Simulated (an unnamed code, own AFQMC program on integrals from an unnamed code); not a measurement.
# AlBH (doublet): AFQMC on the coupled-cluster ladder at distance B1–Al2 = 7.095 Å, 6-31G, part 2 of 2

unnamed code, Gaussian basis, and an in-house AFQMC program on its integrals; all values are calculated; 6-31G, frozen cores.

## 14. Phaseless AFQMC, CISD trial on UHF

It reads the integrals that the CCSD(T) run on this determinant wrote.

Command:

```
$ afqmc ham --method phaseless --trial cisd --walkers 4000 --populations 20 --least-time 60 --time-step 0.005 --steps-per-block 50 --equilibration-blocks 40 --max-blocks 4000 --target-error 0.00032 --factor-cut 1e-05 --start spin_pure --seed 6499 --release-times 0.24,0.51,0.99,1.62,2.4 --release-step 0.03 --release-every 3 --taylor-order 6
```

What it wrote:

```text
orbitals 18  electrons 4 3  factors 80 of 296
reference energy -266.94476699 Eh
CCSD correlation -0.08729989 Eh in 25 cycles, weight of the determinant in the CISD state 0.8679
energy of the start -267.030867 Eh
 block  time / (1/Eh)  mean weight  energy / Eh
     1     0.250  1.0000  -267.030377
     2     0.500  1.0000  -267.030282
     3     0.750  1.0001  -267.030389
     4     1.000  1.0000  -267.030608
     5     1.250  0.9999  -267.030830
     6     1.500  1.0000  -267.030978
     7     1.750  1.0000  -267.031256
     8     2.000  0.9999  -267.031427
     9     2.250  1.0000  -267.031528
    10     2.500  1.0002  -267.031826
    11     2.750  1.0001  -267.031904
    13     3.250  0.9999  -267.032103
    15     3.750  1.0002  -267.032389
    17     4.250  0.9999  -267.032512
    19     4.750  1.0000  -267.032435
    21     5.250  0.9999  -267.032567
    23     5.750  1.0000  -267.032571
    25     6.250  1.0000  -267.032477
    27     6.750  1.0000  -267.032659
    29     7.250  1.0001  -267.032672
    31     7.750  1.0000  -267.032390
    33     8.250  1.0000  -267.032557
    35     8.750  1.0001  -267.032738
    37     9.250  1.0000  -267.032707
    39     9.750  1.0000  -267.032518
    41    10.250  1.0001  -267.032583
    43    10.750  1.0002  -267.032515
    45    11.250  1.0000  -267.032831
    47    11.750  1.0001  -267.032662
    49    12.250  0.9999  -267.032654
    51    12.750  1.0001  -267.032447
    53    13.250  0.9999  -267.032536
    55    13.750  1.0000  -267.032557
    57    14.250  0.9999  -267.032568
    59    14.750  1.0002  -267.032563
    61    15.250  1.0001  -267.032469
    63    15.750  1.0001  -267.032437
    65    16.250  1.0000  -267.032622
    67    16.750  1.0001  -267.032660
    69    17.250  1.0000  -267.032482
    71    17.750  1.0002  -267.032561
    73    18.250  1.0001  -267.032450
    75    18.750  0.9999  -267.032300
    77    19.250  1.0000  -267.032517
    79    19.750  1.0000  -267.032707
    81    20.250  0.9998  -267.032631
    83    20.750  1.0002  -267.032739
    85    21.250  1.0001  -267.032437
    87    21.750  1.0000  -267.032170
    89    22.250  0.9999  -267.032228
error from the spread of 20 populations
released: time / (1/Eh)  energy / Eh  error  mean overlap
  0.24  -267.032649  0.000060  0.9986
  0.51  -267.032732  0.000048  0.9977
  0.99  -267.032847  0.000034  0.9945
  1.62  -267.032942  0.000036  0.9950
  2.40  -267.033057  0.000073  0.9939
energy -267.032554 +/- 0.000050 Eh
```

Energy -7266.3260 ± 0.0014 eV. Caveats: constraint bias not in the error.

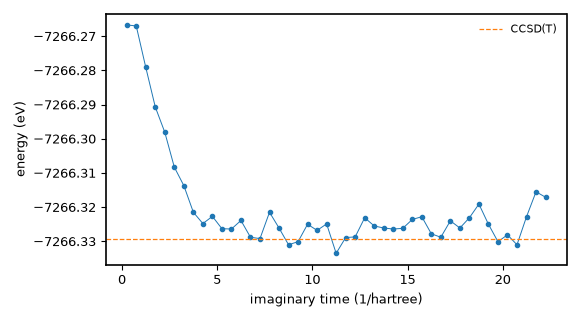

Block energies along the walk.

## 15. Free-projection AFQMC, CID trial on UHF (settings varied)

It reads the integrals that the CCSD(T) run on this determinant wrote.

Command:

```
$ afqmc ham --method free --trial cid --walkers 200 --time-step 0.08 --max-blocks 30 --target-error 0.00128 --factor-cut 1e-05 --seed 7405 --times 0.0,0.16,0.4,0.8,1.2 --taylor-order 6
```

What it wrote:

```text
orbitals 18  electrons 4 3  factors 80 of 296
reference energy -266.94476699 Eh
CCSD correlation -0.08729989 Eh in 25 cycles, weight of the determinant in the CISD state 0.8679
repeat  energy at the last time / Eh  error
    10  -267.032736  0.000117
    20  -267.032757  0.000071
    30  -267.032786  0.000064
time / (1/Eh)  energy / Eh  error  mean overlap
  0.00  -267.032062  0.000044  1.1324
  0.16  -267.032254  0.000041  1.1341
  0.40  -267.032490  0.000048  1.1332
  0.80  -267.032697  0.000063  1.1314
  1.20  -267.032786  0.000064  1.1281
energy -267.032786 +/- 0.000064 Eh
```

Energy -7266.3323 ± 0.0017 eV. Caveats: remainder of the start not in the error.

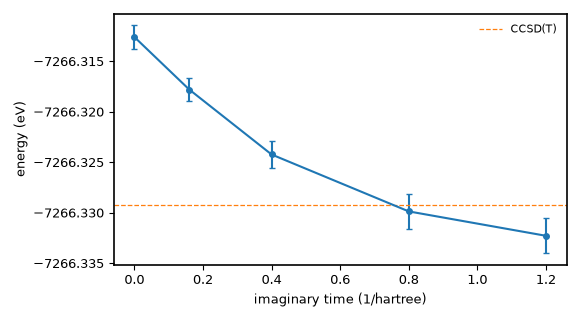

Energy against projection time, with error bars.

## 16. Phaseless AFQMC, CISD trial on UHF (settings varied)

It reads the integrals that the CCSD(T) run on this determinant wrote.

Command:

```
$ afqmc ham --method phaseless --trial cisd --walkers 80 --populations 1 --least-time 40 --time-step 0.04 --steps-per-block 50 --equilibration-blocks 5 --max-blocks 30 --target-error 0.00128 --factor-cut 1e-05 --start determinant --seed 5037 --taylor-order 8
```

What it wrote:

```text
orbitals 18  electrons 4 3  factors 80 of 296
reference energy -266.94476699 Eh
CCSD correlation -0.08729989 Eh in 25 cycles, weight of the determinant in the CISD state 0.8679
energy of the start -267.032065 Eh
 block  time / (1/Eh)  mean weight  energy / Eh
     1     2.000  0.9987  -267.031689
     2     4.000  0.9986  -267.032641
     3     6.000  0.9982  -267.033206
     4     8.000  0.9994  -267.031822
     5    10.000  0.9920  -267.032080
     6    12.000  0.9976  -267.031568
     7    14.000  0.9981  -267.032808
     8    16.000  1.0003  -267.033869
     9    18.000  1.0036  -267.032926
    10    20.000  1.0014  -267.032385
    11    22.000  0.9971  -267.032174
    12    24.000  1.0061  -267.032846
    13    26.000  0.9958  -267.031164
    14    28.000  1.0027  -267.031440
    15    30.000  1.0021  -267.032023
    16    32.000  0.9912  -267.032026
    17    34.000  0.9954  -267.035104
    18    36.000  1.0069  -267.033393
    19    38.000  1.0081  -267.035037
    20    40.000  1.0003  -267.032265
    21    42.000  1.0038  -267.032042
    22    44.000  1.0046  -267.031724
    23    46.000  1.0149  -267.032453
    24    48.000  1.0015  -267.035429
    25    50.000  0.9942  -267.033417
blocks merged  error / Eh  count
     1  0.000276  20
     2  0.000315  10
energy -267.032805 +/- 0.000276 Eh
```

Energy -7266.3328 ± 0.0075 eV. The run doesn't count as converged. Caveats: constraint bias not in the error; error not settled.

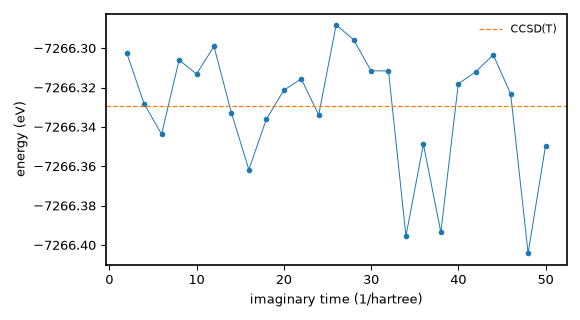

Block energies along the walk.

## 17. All levels side by side

The full CI on restricted orbitals is not used as the yardstick for these unrestricted rows.

On the UHF determinant, counted from CCSDTQ (a yardstick, not exact):

```
                                                   level  energy (eV)  from CCSDTQ (kJ/mol)  statistical error (kJ/mol)
                                                      HF   -7263.9372                +231.7                                   
                                                     MP2   -7265.3226                 +98.0                                   
                                                    CCSD   -7266.3127                  +2.5                                   
                                                 CCSD(T)   -7266.3292                  +0.9                                   
                                                CCSDT(Q)   -7266.3381                  +0.1                                   
                                                  CCSDTQ   -7266.3386                   0.0                                   
   Phaseless AFQMC, CISD trial, step 0.005, 4000 walkers   -7266.3260                  +1.2                         0.1
Free-projection AFQMC, CID trial, step 0.08, 200 walkers   -7266.3323                  +0.6                         0.2
```

The functionals' totals stand on their own zeros and serve differences with other points: PBE -7276.426 eV; r2SCAN -7280.011 eV; PBE0 -7277.312 eV; B3LYP -7282.452 eV; wB97M-V -7280.876 eV; B2PLYP -7277.295 eV.

## 18. Summary of results

What follows sums up all 2 parts.

| quantity | value |
| --- | --- |
| CCSD(T) on UHF from CCSDTQ | +0.9 kJ/mol |
| Phaseless AFQMC, CISD trial on UHF from CCSDTQ | +1.2 ± 0.1 kJ/mol |

What this shows: On UHF the phaseless walk with the CISD trial lies +1.2 kJ/mol from CCSDTQ, 9 times its error bar. Error bars are statistical and leave out the constraint, the time step and what remains of the start.
